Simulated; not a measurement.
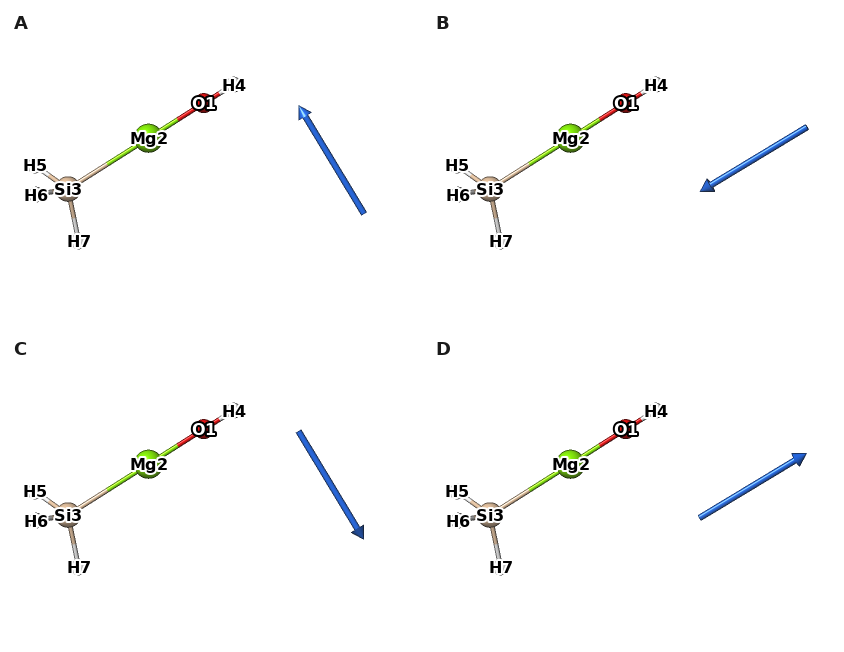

The same molecule four times, each with an arrow. Computed geometry: PBE0-D4/def2-TZVP optimisation. No frequency run is at hand to confirm it as a minimum. Method: RKS PBE0-D4/def2-TZVP.

Which arrow points along the dipole moment, from the negative to the positive end?

D. The dipole moment is 0.98 D; it points from the side of H5, H6, H7 to the side of H4 (the outermost atoms at the two ends).

The PBE0-D4/def2-TZVP run behind this (7 atoms in its input) needed 9 s of wall time on 2 threads of Arm Neoverse V1. The host was shared, so the time is rough. The program was a development build.
